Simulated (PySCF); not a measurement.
Core-level calculation of C$_{7}$H$_{6}$N$_{2}$

The run: core-level calculation of C$_{7}$H$_{6}$N$_{2}$. Method and program: delta-SCF UKS SCAN, pcX-2 on the ionised atom, pcseg-1 elsewhere, spin-free X2C (PySCF 2.14.0).

The run did not end well. Figures and captions count atoms from 1; the log counts them from 0 in places.

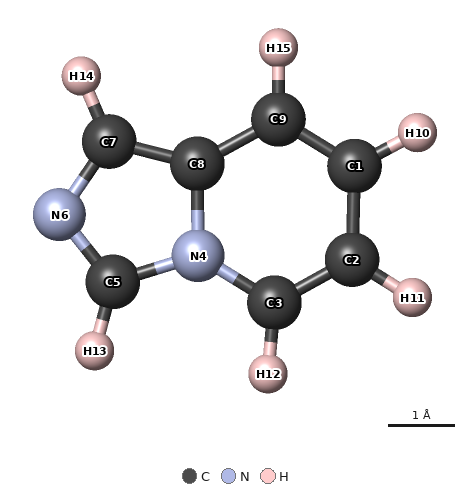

**Figure 1.** The input geometry (ball-and-stick view, seen at a tilt; atoms are numbered from 1 in the order of the input).

What the run reported

```json
{"quantity": "outcome", "value": "not converged"}
{"quantity": "hardware", "value": "1 CPU thread, shared host"}
{"quantity": "wall time", "value": "3.3 min"}
{"quantity": "peak memory", "value": "1.3 GiB"}
```

Diagnosis

The run did not converge. At least one of its steps failed, so the values that rest on that step are not results. Checks after the run noted: C1s on atom 4: valence filled by overlap, may be an excited ion; C1s on atom 4: not converged or hole moved.

Input file
```
{"job": {"kind": "xps"}, "charge": 0, "multiplicity": 1}
C      2.087985     0.536576     0.049316
C      1.922684    -0.880907    -0.038201
C      0.678675    -1.429910    -0.059570
N     -0.422295    -0.610828     0.003726
C     -1.758451    -0.894667     0.000402
N     -2.482709     0.199742     0.077607
C     -1.621581     1.242071     0.133247
C     -0.308306     0.785099     0.090301
C      0.990654     1.351266     0.112046
H      3.093417     0.961189     0.065762
H      2.791847    -1.538263    -0.088463
H      0.483264    -2.501184    -0.124920
H     -2.131454    -1.916683    -0.060377
H     -1.958825     2.275507     0.201576
H      1.087816     2.436409     0.179282
```

The first line tells a small driver script what to run in PySCF; the rest is the geometry in Å.

The program's output
```
ground state, core basis on atom 0 (C), 187 functions
  cycle   1  E = -379.69188786  |g| = 5.18e-01
  cycle   2  E = -379.51371362  |g| = 9.75e-01
  cycle   3  E = -379.75202323  |g| = 2.15e-01
  cycle   4  E = -379.76396736  |g| = 5.59e-02
  cycle   5  E = -379.76453363  |g| = 3.35e-02
  cycle   6  E = -379.76482380  |g| = 9.83e-03
  cycle   7  E = -379.76484952  |g| = 3.83e-03
  cycle   8  E = -379.76485282  |g| = 1.05e-03
  cycle   9  E = -379.76485179  |g| = 6.84e-04
  cycle  10  E = -379.76485062  |g| = 1.01e-04
  E(ground) = -379.78616706 Eh
hole in C 1s of atom 0
[... 16 cycles left out ...]
  E(ion) = -369.11632129 Eh   <S^2> = 0.8416   hole on atom = 1.000   binding energy = 290.341 eV
ground state, core basis on atom 1 (C), 187 functions
[... 6 cycles left out ...]
  E(ground) = -379.78610995 Eh
hole in C 1s of atom 1
[... 17 cycles left out ...]
  E(ion) = -369.10550162 Eh   <S^2> = 0.8255   hole on atom = 1.000   binding energy = 290.634 eV
ground state, core basis on atom 2 (C), 187 functions
[... 6 cycles left out ...]
  E(ground) = -379.78657998 Eh
hole in C 1s of atom 2
[... 16 cycles left out ...]
  E(ion) = -369.07558427 Eh   <S^2> = 0.8174   hole on atom = 1.000   binding energy = 291.461 eV
ground state, core basis on atom 3 (N), 187 functions
[... 7 cycles left out ...]
  E(ground) = -379.79521253 Eh
hole in N 1s of atom 3
[... 19 cycles left out ...]
  E(ion) = -364.84381973 Eh   <S^2> = 0.7683   hole on atom = 1.000   binding energy = 406.848 eV
ground state, core basis on atom 4 (C), 187 functions
[... 6 cycles left out ...]
  E(ground) = -379.78806073 Eh
hole in C 1s of atom 4
[... 50 cycles left out ...]
hole again with damping 0.5
[... 80 cycles left out ...]
hole again, all orbitals by overlap
[... 80 cycles left out ...]
  E(ion) = -369.08357783 Eh   <S^2> = 0.8204   hole on atom = 1.000   binding energy = 291.284 eV
ground state, core basis on atom 5 (N), 187 functions
[... 6 cycles left out ...]
  E(ground) = -379.79581391 Eh
hole in N 1s of atom 5
[... 20 cycles left out ...]
  E(ion) = -364.94186980 Eh   <S^2> = 0.7758   hole on atom = 1.000   binding energy = 404.196 eV
ground state, core basis on atom 6 (C), 187 functions
[... 6 cycles left out ...]
  E(ground) = -379.78759973 Eh
hole in C 1s of atom 6
[... 20 cycles left out ...]
  E(ion) = -369.12039492 Eh   <S^2> = 0.8020   hole on atom = 1.000   binding energy = 290.269 eV
ground state, core basis on atom 7 (C), 187 functions
[... 7 cycles left out ...]
  E(ground) = -379.78770024 Eh
hole in C 1s of atom 7
[... 22 cycles left out ...]
  E(ion) = -369.08309927 Eh   <S^2> = 0.8166   hole on atom = 1.000   binding energy = 291.287 eV
ground state, core basis on atom 8 (C), 187 functions
[... 7 cycles left out ...]
  E(ground) = -379.78605349 Eh
hole in C 1s of atom 8
[... 7 cycles left out ...]
  cycle   8  E = -369.08501091  |g| = 1.34e-02
  cycle   9  E = -369.08516199  |g| = 8.47e-03
  cycle  10  E = -369.08525701  |g| = 6.05e-03
  cycle  11  E = -369.08537638  |g| = 5.23e-03
  cycle  12  E = -369.08545781  |g| = 3.42e-03
  cycle  13  E = -369.08547901  |g| = 1.90e-03
  cycle  14  E = -369.08548381  |g| = 1.16e-03
  cycle  15  E = -369.08548530  |g| = 6.47e-04
  cycle  16  E = -369.08548795  |g| = 7.87e-04
  cycle  17  E = -369.08548877  |g| = 2.41e-04
  E(ion) = -369.10560842 Eh   <S^2> = 0.8495   hole on atom = 1.000   binding energy = 290.630 eV
```

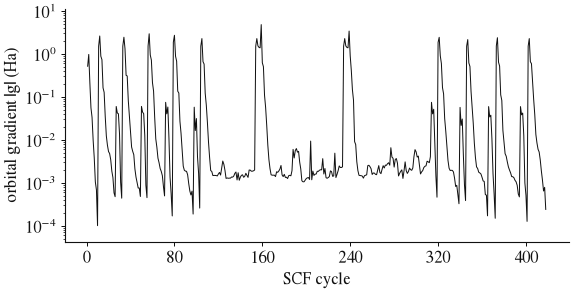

**Figure 2.** Convergence of the self-consistent field: orbital gradient |g| against the SCF cycle. All cycles printed in the log are drawn one after another.
